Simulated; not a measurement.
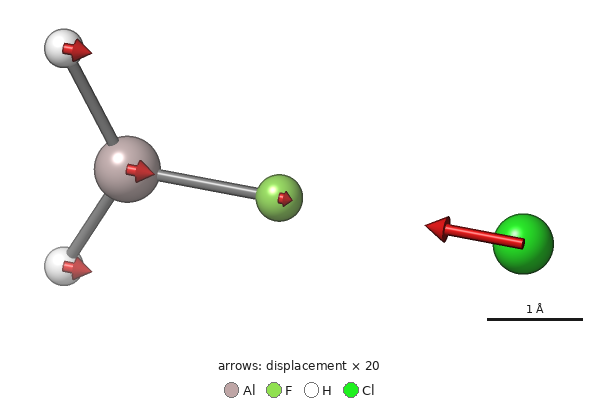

A relaxation of AlH₂ClF (multiplicity 2). The starting structure is drawn; red arrows show the displacements, magnified 20 times. The two geometries are superimposed by the best rigid fit.

A ball-and-stick model, seen from a free direction.

The run was meant to prepare an end point of a later path (reaction) calculation, from a guessed geometry; whether the relaxed structure still is that end point isn't judged here.

Level of theory: UKS PBE0/def2-SVP. Set-up: collinear spin; force threshold 0.03 eV/Å; at most 50 steps.

Q: Atoms of which element are displaced furthest, and by how much?

A: Chlorine: up to 0.055 Å, against 0.016 Å for hydrogen.

Q: What did the optimiser do to the structure, and how much energy did it gain?

A: The largest move after the best rigid fit is that of the Cl atom, 0.055 Å. By element the largest moves are Cl 0.055 Å, H 0.016 Å, Al 0.016 Å, F 0.008 Å. Some distances before and after: Al–F 1.682 → 1.674 Å. The energy falls by 0.002 eV in 2 geometry steps. The largest force component goes from 0.23 to 0.019 eV/Å. The run took 17 s on 1 thread of Arm Neoverse V1, with other jobs on the host, peak memory 0.15 GiB.

Limits of the set-up: the start holds two separate molecules, 2.7 Å apart at their closest, whose relative position is a soft coordinate and is computed without a dispersion correction.
